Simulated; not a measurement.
**Single-point calculation, with input and output: La3Pb11**

La3Pb11 (slab, 14 atoms in the cell), computed with DFT, r2SCAN, plane waves, PAW, no spin polarisation.

The run did not end well.

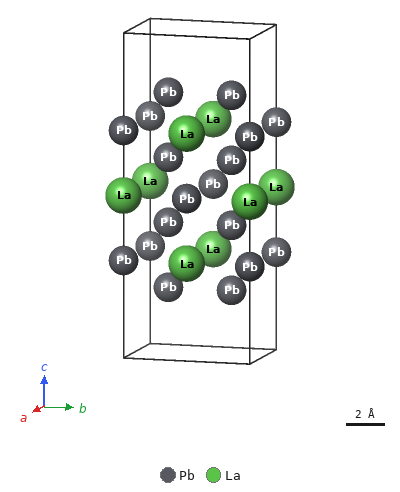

**Figure 1.** The structure as given in the input (spheres-only view of the cell of the calculation, with the vacuum cut short, seen slightly off an axis).

The input
```yaml
crystal:
  lattice:
    - [4.9485070518, 0.0, 0.0]
    - [0.0, 6.9982457861, 0.0]
    - [0.0, 0.0, 25.4973686792]
  atoms:
    - { symbol: Pb, position: [0.5, 0.25, 0.2941479999] }
    - { symbol: Pb, position: [0.5, 0.75, 0.2941479999] }
    - { symbol: La, position: [0.0, 0.5, 0.3627653333] }
    - { symbol: Pb, position: [0.0, 0.0, 0.3627653333] }
    - { symbol: Pb, position: [0.5, 0.75, 0.4313826666] }
    - { symbol: Pb, position: [0.5, 0.25, 0.4313826666] }
    - { symbol: La, position: [0.0, 0.0, 0.5] }
    - { symbol: Pb, position: [0.0, 0.5, 0.5] }
    - { symbol: Pb, position: [0.5, 0.25, 0.5686173334] }
    - { symbol: Pb, position: [0.5, 0.75, 0.5686173334] }
    - { symbol: La, position: [0.0, 0.5, 0.6372346667] }
    - { symbol: Pb, position: [0.0, 0.0, 0.6372346667] }
    - { symbol: Pb, position: [0.5, 0.75, 0.7058520001] }
    - { symbol: Pb, position: [0.5, 0.25, 0.7058520001] }
basis:
  ecutwfc: 500
kpoints:
  mp_grid: { grid: [7, 5, 1] }
hamiltonian:
  xc: r2scan
scf:
  occupations: { method: gaussian, width: 0.1 }
  max_iter: 3
output:
  forces: true
  eigenvalues: true
efield:
  axis: 3
  dipole_correction: true
  ramp_width: 0.04
```

Command:
```bash
dft run input.yaml --threads 4 --pin off --max-ram 10240MiB --backend cpu --events-out ev --progress --plain --runs-dir out
```

The program's output
```
Engine: dft, aarch64-unknown-linux-gnu
Pseudopotentials: kind: paw
Pseudopotential: Pb, paw, valence charge 14, recommended cutoff 500 eV (meta_gga), Pb.paw
Pseudopotential: La, paw, valence charge 11, recommended cutoff 500 eV (meta_gga), La.paw
Functional definition: r2SCAN
  parameter k0 = 0.174
  parameter k1 = 0.065
  parameter a1 = 4.9479
  exchange = r2scan_x(k0 = k0, k1 = k1, a1 = a1)
  correlation = r2scan_c
Crystal: 14 atoms, lattice volume = 882.996 Å³
Basis set: ecut = 500 eV, 22335 PW (Γ), exchange–correlation on 160×216×768 points (64 copies of the dense FFT grid, shifted against one another)
Bands: 113, of which v1, the nominal top of the filled ones, is band 94 counted from 1 (93 counted from 0)
Symmetry: 4 space group operations
k-points: 12 of 35
Non-local potential: Pb, projectors of the file, l = 0: 2, l = 1: 2, l = 2: 2, l = 3: 2
Non-local potential: La, projectors of the file, l = 0: 3, l = 1: 2, l = 2: 2, l = 3: 3
PAW form: soft (Blöchl's): semilocal exchange-correlation on the pseudo side does not see the compensation charge
PAW frozen core: Pb, regenerated for the run's functional (the file was generated under x = pbe(κ = 0.804, μ = 0.2195149727645171), c = pbe(β = 0.06672455060314922))
PAW frozen core: La, regenerated for the run's functional (the file was generated under x = pbe(κ = 0.804, μ = 0.2195149727645171), c = pbe(β = 0.06672455060314922))
PAW one-centre angular grid: Pb, 590 points (default); XC on 160 Gauss nodes
PAW one-centre angular grid: La, 974 points (default); XC on 160 Gauss nodes
Initial density: superposition of atomic densities (neutral atoms: chi_scale 0, normalization atom), corrected by the library's trained network
Initial wavefunctions: pseudopotential atomic-orbital guess
Functional: x = r2scan, c = r2scan; τ floored in thin density (d = 2e-4 eV/Å³)
SCF iter   1: F=—  HF=-149927.234292 eV  |F-HF|=—  |Δ(HF+E_count)|=         —  Δρ=6.32e-3  dr2=7.12e-1  dr2_τ=3.59e-2  ethr=1.77e-3  p=0.000 e·Å  D=8.00e-15 V/Å  ΔV_dip=-0.00 eV  dr2_dipole=2.33e-13  V_vac-E_F(+/−)=4.01/4.01 eV  ⟨swp⟩=13.0  Hψ=16474  notcnv=0
efield: sawtooth ramp at fractional position 0.9800 (placed from the atoms, in the widest stretch of the axis that holds none; the zero of the levels goes with the place), width 0.0400; the density the first Hamiltonian is built on has a dipole p = 0.000 e·Å; the dipole correction subtracts the counter field D = 8.00e-15 V/Å, which shifts the + side's vacuum level by -0.00 eV against the − side's; the planar-averaged density in the ramp window peaks in size at 1.0e-5 e/Å³
preconditioner: auto → LDOS  [metal: Δε(μ)=0.034 eV  Ē_g=15.503 eV  σ=0.100 eV  W_gap=0.19  n_scr=134 (ndim 8)  ℏωp=16.8 eV  f_vac=0.459  D(μ)=11.96/eV (n_scr^D=52)  β→1.0]
SCF iter   2: F=—  HF=-149927.315806 eV  |F-HF|=—  |Δ(HF+E_count)|=   8.15e-2  Δρ=3.26e-3  dr2=9.08e-2  dr2_τ=6.29e-3  ethr=3.81e-4  p=0.000 e·Å  D=1.11e-8 V/Å  ΔV_dip=-0.00 eV  dr2_dipole=4.44e-13  V_vac-E_F(+/−)=4.02/4.02 eV  ⟨swp⟩=13.4  Hψ=13929  notcnv=0
SCF iter   3: F=—  HF=-149927.309101 eV  |F-HF|=—  |Δ(HF+E_count)|=   6.70e-3  Δρ=1.14e-3  dr2=3.56e-2  dr2_τ=2.27e-4  ethr=4.86e-5  p=0.000 e·Å  D=2.90e-8 V/Å  ΔV_dip=-0.00 eV  dr2_dipole=5.86e-15  V_vac-E_F(+/−)=4.04/4.04 eV  ⟨swp⟩=12.1  Hψ=10209  notcnv=0
Error: did not converge after 3 iterations: dr2 = 3.56e-2 (threshold 1.00e-7), under the density mixer `msr1`, which `scf.mixing.algorithm: auto` chose by the deck's other keys (type `scf.mixing.algorithm: msr1` to keep it); raise `scf.max_iter`, which need not help a stalled SCF, or adjust the mixing (`scf.mixing`) or, under a smearing, its width (`scf.occupations.width`, in either direction: another width is another result); this SCF holds its density and magnetisation to the symmetry operations that it keeps, and cannot end on a state that breaks one of them: if the state sought breaks one, re-run with `crystal.symmetry.detect: false`, without `crystal.symmetry.time_reversal: true`, on a non-collinear deck whose state breaks time reversal, with `crystal.symmetry.time_reversal: false` beside it (there exact exchange or a DFT+U term alone can polarise the run; a magnetic state wants starting moments), where the deck allows it (that run may end on another state, and need not converge either); this run sums exchange and correlation on more points than the dense box has (`basis.xc_grid`), where a deck that converges on the dense box may not converge: try another level (where the key is left out runs that use forces, runs that use the stress, dielectric runs by a finite field, finite-displacement phonons, runs of phonons.displacement_patterns under a GGA or a meta-GGA, phonons by method: dfpt, dielectric runs by the response, runs on support functions, runs on PAW files under a meta-GGA or a hybrid on one, runs at kind: all_electron or under a hybrid on a GGA, runs under a text's formulas of a gradient, and runs on PAW files that evaluate rPW86 or Becke's exchange or LYP's correlation can take a finer level, which can go by the root key accuracy; a number is taken as typed), or, where it is served, `1`, the dense box, on which forces and the stress change with where the atoms sit on the grid; a lower level also moves a field's Born charges, by the response (dielectric, § Limitations, in the input reference) or by a finite field; under a meta-GGA, try another mixer (`scf.mixing.algorithm: anderson` or `broyden`); mind that the stability of the state on which such a run converges can go unchecked at the default of `scf.lower_state_search`; see `basis.xc_grid`, Limitations — the other mixer that `auto` picks from is left to try (`scf.mixing.algorithm: broyden`); it can need more iterations, either can converge an SCF that the other leaves open, and the two can end on different states; the input reference at `scf.mixing.algorithm` says more, and from which start to try it
```

Outcome

| quantity | value |
| --- | --- |
| outcome | not converged |
| hardware | 4 threads of Arm Neoverse V1, 24 GiB of memory available, shared host |
| wall time | 1.7 min (CPU time 6.8 min) |
| peak memory | 4 GiB |

What went wrong

This input holds a deliberate fault: too few SCF iterations. The cap is below what the field needs. The run did not converge: “did not converge after 3 iterations: dr2 = 3.56e-2 (threshold 1.00e-7), under the density mixer `msr1`, which `scf.mixing.algorithm: auto` chose by the deck's other keys (type `scf.mixing.algorithm: msr1` to keep it) …” Its last values are not results.
